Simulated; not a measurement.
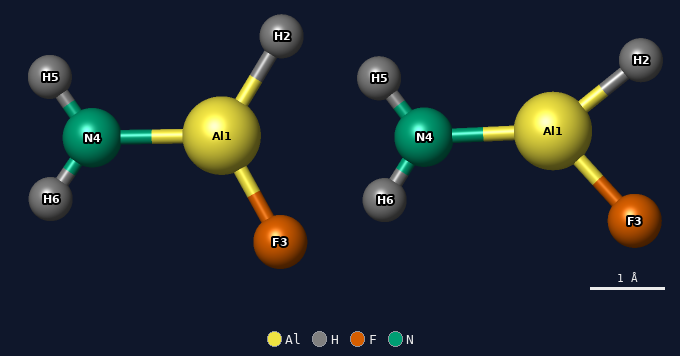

Two geometries of AlNH₃F, drawn at one scale. One is the start of a relaxation, the other its converged end. The picture is a ball-and-stick view, seen face on.

These are results of an electronic-structure code, RKS PBE0-D4/6-31G*, not measurements. Set-up: no spin polarisation; force threshold 0.03 eV/Å; at most 50 steps.

Question: Which one is relaxed?

Answer: The left one is the relaxed one. The run was meant to prepare an end point of a later path (reaction) calculation, from a guessed geometry; whether the relaxed structure still is that end point isn't judged here. Over 5 geometry steps the energy falls by 15.1 kcal/mol. Largest force component: 1.4 eV/Å at the start, 0.012 eV/Å at the end. The atom that moves furthest after the best rigid fit is H2 (0.42 Å). By element the largest moves are H 0.42 Å, F 0.35 Å, Al 0.13 Å, N 0.11 Å. Among the contacts that change: Al1–H2 1.541 → 1.580 Å, Al1–N4 1.762 → 1.767 Å. Bond angles that change, for instance: H2–Al1–F3 86.3° → 119.8°, H2–Al1–N4 144.0° → 122.1°, F3–Al1–N4 129.7° → 118.1°. The run took 11 s on 1 thread of Arm Neoverse V1, on a shared host, peak memory 0.12 GiB.
